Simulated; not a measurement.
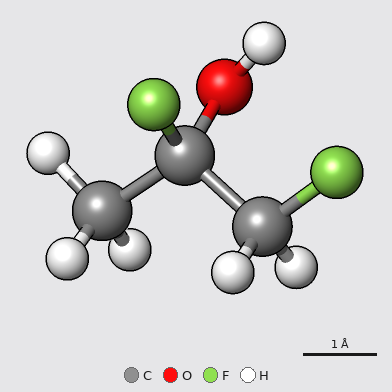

This is the input geometry for a relaxation of C₃H₆F₂O (coarse preliminary run). A ball-and-stick model, seen at a tilt.

The start comes from a force field.

Theory: RKS PBE-D4/def2-SVP.

Input
```yaml
crystal:
  periodic: [false, false, false]
  atoms:
    - {symbol: C, position_ang: [-1.025300, -0.725800, -0.625900]}
    - {symbol: C, position_ang: [-0.207700, 0.098400, 0.325800]}
    - {symbol: O, position_ang: [-0.686400, 1.445900, 0.369800]}
    - {symbol: F, position_ang: [-0.301300, -0.389700, 1.572300]}
    - {symbol: C, position_ang: [1.275500, 0.033800, -0.064500]}
    - {symbol: F, position_ang: [1.991700, 0.801500, 0.843900]}
    - {symbol: H, position_ang: [-0.761900, -1.735100, -0.654100]}
    - {symbol: H, position_ang: [-0.972700, -0.255100, -1.658200]}
    - {symbol: H, position_ang: [-2.120000, -0.610700, -0.288300]}
    - {symbol: H, position_ang: [-0.235800, 1.790200, 1.218500]}
    - {symbol: H, position_ang: [1.646400, -0.981900, 0.016400]}
    - {symbol: H, position_ang: [1.474400, 0.473200, -1.021700]}
basis:
  gaussian: {orbitals: def2-SVP}
hamiltonian: {xc: pbe, dispersion: d4}
relax: {f_tol: 0.03, max_steps: 200}
```

Predict the outcome.

Answer. H10 moves most after the best rigid fit: 0.36 Å. Largest moves by element: H 0.36 Å, F 0.22 Å, O 0.15 Å, C 0.09 Å. Some distances before and after: C2–F4 1.342 → 1.412 Å, C1–H7 1.043 → 1.107 Å, C2–O3 1.431 → 1.381 Å, C1–H9 1.151 → 1.106 Å. Bond angles that change, for instance: C2–O3–H10 101.3° → 105.8°, C2–C1–H7 114.2° → 110.6°, C1–C2–C5 110.0° → 113.5°. Among other motions, groups turn about C2–O3 by about 30°. After 6 accepted moves (8 points after the start) the energy has fallen by 42.2 kJ/mol. The largest force component goes from 3.2 to 0.021 eV/Å. The line search rejected the trial steps at points 4, 7 of the run, counted from 0. The forces were under the threshold at step 5 (counted from 0), but the run went on from there. The run took about 50 core-seconds on a shared host.

History of the run:

```
step  E − E(0), kJ/mol  largest force component, eV/Å      note
   0              0.00                         3.2130          
   1            -30.53                         1.1220          
   2            -39.08                         0.4068          
   3            -41.28                         0.2047          
   4            -41.23                         0.2914  rejected
   5            -41.93                         0.0278          
   6            -42.12                         0.0418          
   7            -41.92                         0.1160  rejected
   8            -42.15                         0.0212
```

Final geometry:

```xyz
12

C    -1.0822   -0.6670   -0.6570
C    -0.2255    0.0687    0.3557
O    -0.6814    1.3654    0.4935
F    -0.3446   -0.6058    1.5908
C     1.2696    0.0650    0.0102
F     1.9134    0.9868    0.8325
H    -0.7515   -1.7183   -0.7572
H    -1.0406   -0.1693   -1.6443
H    -2.1290   -0.6572   -0.2988
H     0.0225    1.8461    0.9786
H     1.7077   -0.9408    0.1780
H     1.4186    0.3711   -1.0479
```

After the run, drawn alike:

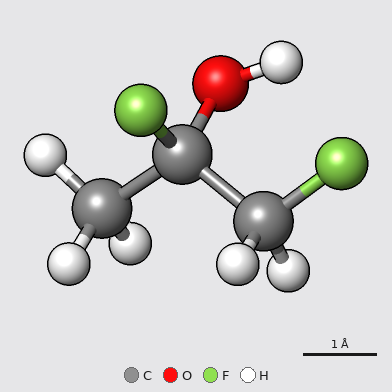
